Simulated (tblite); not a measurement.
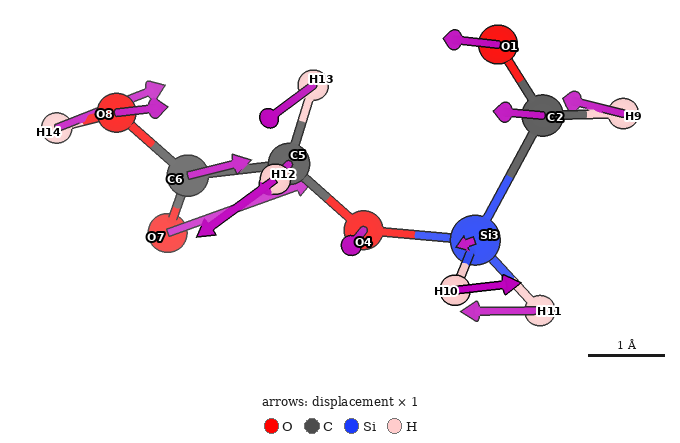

A relaxation of C$_{3}$H$_{6}$O$_{4}$Si. The starting structure is drawn; purple arrows show the displacements, at their true length. The two geometries are superimposed by the best rigid fit.

A ball-and-stick model, seen at a tilt.

Computed with GFN2-xTB geometry optimisation, gas phase (tblite). 

**Describe the change and its energy.**

Over 188 geometry steps the energy falls by 0.629 eV. O7 moves most after the best rigid fit: 2.07 Å. By element the largest moves are O 2.07 Å, H 1.85 Å, C 1.03 Å, Si 0.29 Å. Near-neighbour distances that change, for instance: Si3–O7 4.482 → 2.645 Å, Si3–O4 1.678 → 1.628 Å, C2–Si3 1.881 → 1.921 Å, O4–C5 1.415 → 1.382 Å. Among the angles between lasting bonds that change: Si3–O4–C5 118.7° → 128.6°, O4–Si3–H11 107.7° → 117.0°, O4–Si3–H10 107.1° → 98.1°. Groups turn about O4–C5 by about 165°, Si3–O4 by about 95°, C2–Si3 by about 40°. Cost: 0.97 s on 1 thread of Arm Neoverse V2 (shared host).
